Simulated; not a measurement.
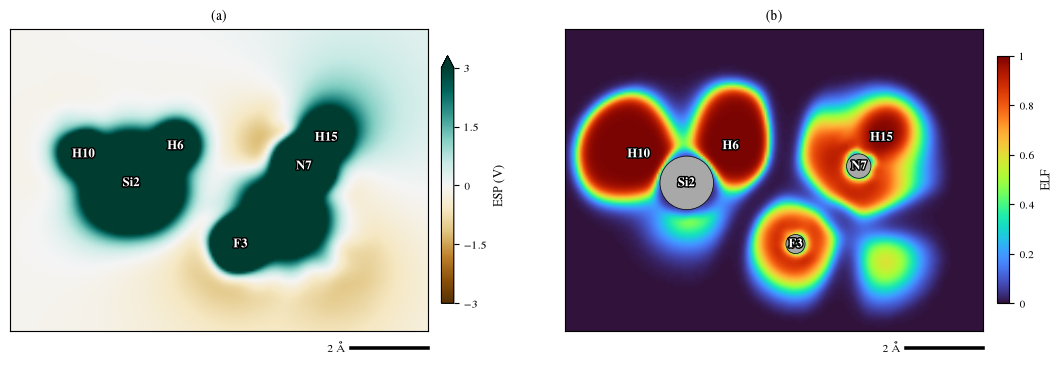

Figure 1: CH5F2NSi···SiH4. (a) molecular electrostatic potential; (b) ELF on the plane of atoms H6, Si2 and H10. Grey discs cover the atomic cores in the ELF map.

The product side of a reaction path; geometry: PBE0-D4/def2-TZVP.

These are results of an electronic-structure code, RKS PBE0-D4/def2-TZVPP, not measurements.

```xyz
15

Si   -1.2375    0.8064    0.2810
Si    1.4482   -2.3277   -0.3987
F    -1.3754   -0.7695    0.0861
F    -2.7340    1.3403    0.1329
C    -0.2228    1.5735   -1.0469
H     1.6592   -1.1589    0.4928
N    -0.5837    1.0450    1.8206
H     0.4997   -3.2794    0.2280
H     0.9197   -1.8655   -1.7067
H     2.7524   -3.0069   -0.6190
H     0.7831    1.1505   -1.0609
H    -0.1406    2.6533   -0.8982
H    -0.6842    1.4068   -2.0226
H    -0.8832    0.4998    2.6120
H    -0.2010    1.9323    2.0995
```

What do the fields say about this system?

Answer. The plane passes through Si, F, H and N nuclei.
Si2···F3 (3.26 Å): the ELF dips to about 0 between them: a weak contact between the two molecules.
N–H (1.01 Å): the ELF climbs to about 1 towards the hydrogen, as it does in any bond to H (a covalent bond by its length).
Si–H (1.49 Å): the ELF climbs to about 1 towards the hydrogen.
The ELF also peaks beside F3, away from the bonds: lone-pair regions.
Outside the dense part of the complex the potential is most negative (−1.2 V) near N7.

The PBE0-D4/def2-TZVPP run behind this (15 atoms in its input) took 14 s (wall time) on one NVIDIA H100 GPU, with 5 threads of AMD EPYC 7R13. Command: `dft run in.yaml --threads 5 --pin off --events-out ev --progress --plain --max-ram 66560MiB --backend cuda --devices 0, --max-vram 37GiB`. The host and GPU were shared, so the time is rough. The program was a development build.
